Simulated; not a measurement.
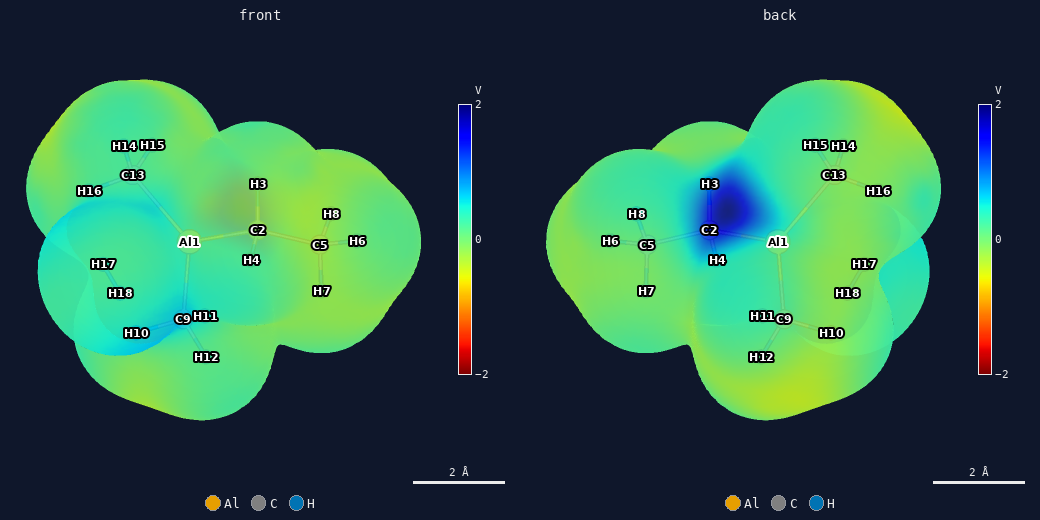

C₄H₁₁Al···H₂. The electrostatic potential painted on the density surface at 0.001 e/bohr³, seen from the front and from behind; the colour scale runs from red (negative) to blue (positive).

These are results of an electronic-structure code, RKS PBE0-D4/6-31G*, not measurements.

```xyz
18

Al   -0.1300    0.0517    0.2559
C    -0.1622    0.3120    2.2172
H    -1.1932    0.2877    2.5980
H     0.3454   -0.5428    2.6929
C     0.5293    1.6090    2.6665
H     0.5603    1.7085    3.7596
H     1.5662    1.6607    2.3095
H     0.0141    2.5000    2.2829
C     1.5944    0.2009   -0.6854
H     1.6591   -0.4739   -1.5483
H     1.7343    1.2184   -1.0789
H     2.4534   -0.0033   -0.0342
C    -1.7985   -0.1915   -0.7641
H    -2.5536   -0.7614   -0.2083
H    -2.2534    0.7851   -0.9858
H    -1.6426   -0.6891   -1.7289
H    -0.2841   -2.6247    0.2533
H     0.4042   -2.6010    0.5423
```

Describe the electrostatic potential map.

Answer. The most negative region (about −0.5 V, or −12 kcal/mol for a unit charge) lies over C9 and C13, the most positive (about +1.6 V, or +37 kcal/mol for a unit charge) over Al1.

The PBE0-D4/6-31G* relaxation behind this (18 atoms in its input) took 1.7 min (wall time) on 2 threads of Arm Neoverse V2, with a peak memory of 0.25 GiB. Command: `dft run input.yaml --threads 2 --pin off --max-ram 3072MiB --backend cpu --events-out ev --progress --plain --runs-dir out`. The host was shared, and the program was a development build.
